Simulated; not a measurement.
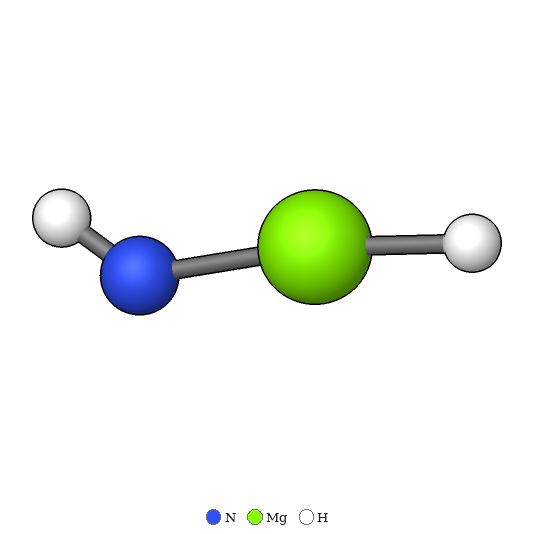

Figure made from data computed with an electronic-structure code.

The picture shows a molecular structure as a ball-and-stick model. Every bond is drawn as one stick, whatever its order.

Charge 0, doublet.

Identify the structure.

The molecule is H₂MgN. SMILES: `[NH][MgH]`. It is an open-shell species. All atoms lie on one plane. Coordination: 1 N bent; 1 Mg linear.

Time and hardware: the PBE0-D4/def2-TZVP relaxation behind this (4 atoms in its input) took 22 s of wall time on 2 threads of Arm Neoverse V2. The host was shared with other jobs. The program was a development build.
